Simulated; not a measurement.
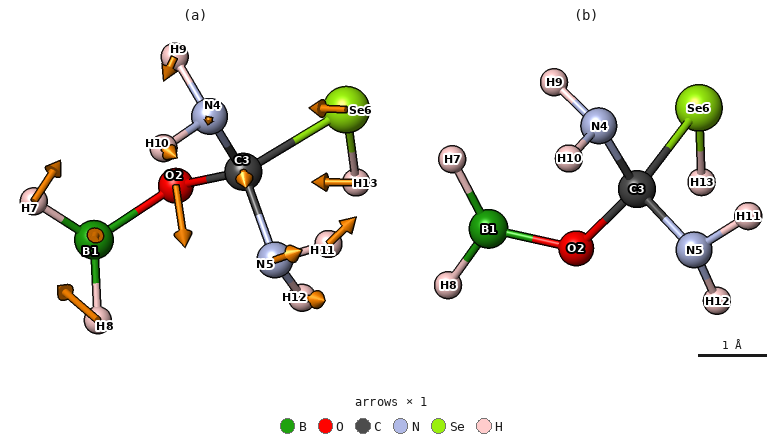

The structure of CH7BN2OSe before (left) and after (right) a relaxation, at one scale. The orange arrows give the displacements, at their true length.

The picture is a ball-and-stick view, seen at a tilt.

The run was meant to prepare an end point of a later path (inversion) calculation, from a guessed geometry; whether the relaxed structure still is that end point isn't judged here.

Method: RKS PBE-D4/def2-SVP. (no spin polarisation; force threshold 0.015 eV/Å; at most 40 steps)

Summarise the run.

The largest move after the best rigid fit is that of H8, 1.18 Å. By element the largest moves are H 1.18 Å, O 1.06 Å, Se 0.66 Å, N 0.60 Å, C 0.38 Å, B 0.36 Å. Among the contacts that change: B1–O2 1.541 → 1.351 Å, C3–Se6 1.945 → 2.070 Å, C3–N4 1.513 → 1.412 Å, N4–H9 1.115 → 1.024 Å. Bond angles that change, for instance: B1–O2–C3 112.7° → 124.3°, C3–N4–H9 104.9° → 112.9°, N5–C3–Se6 109.0° → 116.5°. Among other motions, groups turn about B1–O2 by about 90°, O2–C3 by about 90°. The energy falls by 163.0 kJ/mol in 30 accepted moves (36 points after the start). The largest force component goes from 4.6 to 0.0092 eV/Å. The line search rejected the trial steps at points 12, 24, 25, 30, 33, 35 of the run, counted from 0. The forces were under the threshold at step 34 (counted from 0), but the run went on from there.

The PBE-D4/def2-SVP relaxation behind this (13 atoms in its input) needed 90 s on 2 threads of Intel Xeon Platinum 8488C (Sapphire Rapids), with a peak memory of 0.22 GiB. Command: `dft run input.yaml --threads 2 --pin off --max-ram 3072MiB --backend cpu --events-out ev --progress --plain --runs-dir out`. The host was shared with other jobs. The program was a development build.
